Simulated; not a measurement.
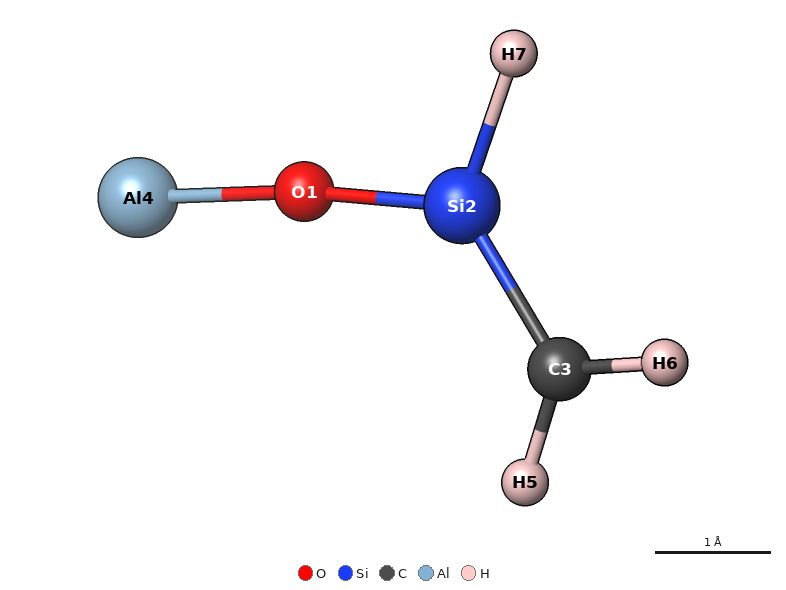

The view is orthographic, and the bar gives the scale. The computed structure is the end point of a PBE0-D4/def2-TZVP optimisation. No frequency run is at hand to confirm it as a minimum.

Write Cartesian coordinates in Å in the frame of the picture: x to the right, y up, z towards the viewer, origin at the mean of the atomic positions.

```xyz
7
CH3AlOSi
O   -1.29   0.65  -0.71
Si   0.08   0.53   0.13
C    0.93  -0.90   0.45
Al  -2.74   0.60  -1.62
H    0.63  -1.88   0.12
H    1.85  -0.84   1.03
H    0.53   1.85   0.60
```

Cost: the PBE0-D4/def2-TZVP run behind this (7 atoms in its input) took 31 s of wall time on 2 threads of Arm Neoverse V1. The host was shared, so the time is rough. The program was a development build.
